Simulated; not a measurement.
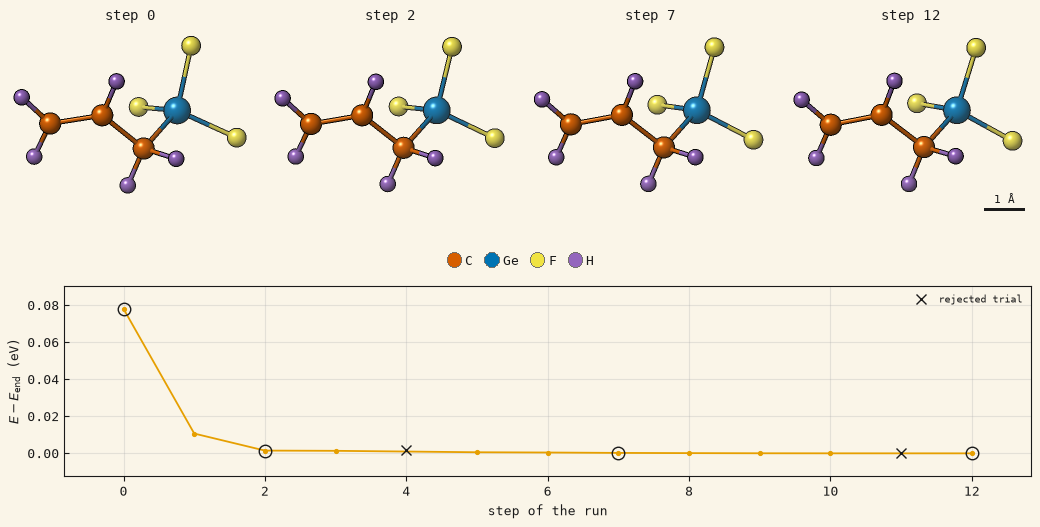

Frames of a relaxation of C3H5F3Ge, marked on the history of the run. A ball-and-stick model, seen at a tilt.

The start comes from PBE-D4/def2-SVP.

Theory: RKS PBE0-D4/def2-TZVP. Settings: force threshold 0.005 eV/Å; at most 150 steps.

Question: What happens along the run?

Answer: The energy falls by 0.078 eV in 10 accepted moves (12 points after the start). Largest force component: 0.78 eV/Å at the start, 0.0046 eV/Å at the end. The line search rejected the trial steps at points 4, 11 of the run, counted from 0. The atom that moves furthest after the best rigid fit is an F atom (0.15 Å). Largest moves by element: F 0.15 Å, H 0.08 Å, C 0.04 Å, Ge 0.02 Å. Among the contacts that change: F–Ge 1.740 → 1.713 Å, C–Ge 1.953 → 1.931 Å, C–C 1.345 → 1.325 Å, C–H 1.103 → 1.085 Å. From step 0 to 2: an F atom moves most (0.05 Å), energy −0.077 eV. From step 2 to 7: F atoms move most (0.06 Å), energy −0.001 eV. From step 7 to 12: an F atom moves most (0.05 Å), energy 0.000 eV.

```tsv
step	E − E(0), eV	largest force component, eV/Å	note
0	0.0000	0.7798	
1	-0.0674	0.3505	
2	-0.0766	0.0523	
3	-0.0767	0.0440	
4	-0.0763	0.0815	rejected
5	-0.0775	0.0075	
6	-0.0776	0.0134	
7	-0.0778	0.0195	
8	-0.0779	0.0229	
9	-0.0780	0.0255	
10	-0.0780	0.0196	
11	-0.0780	0.0205	rejected
12	-0.0781	0.0046
```

The PBE0-D4/def2-TZVP relaxation behind this (12 atoms in its input) took 88 s on 4 threads of Arm Neoverse V2. Command: `dft run in.yaml --threads 4 --pin off --events-out ev --progress --plain --max-ram 11315MiB`. The host was shared, so the time is rough. The program was a development build.
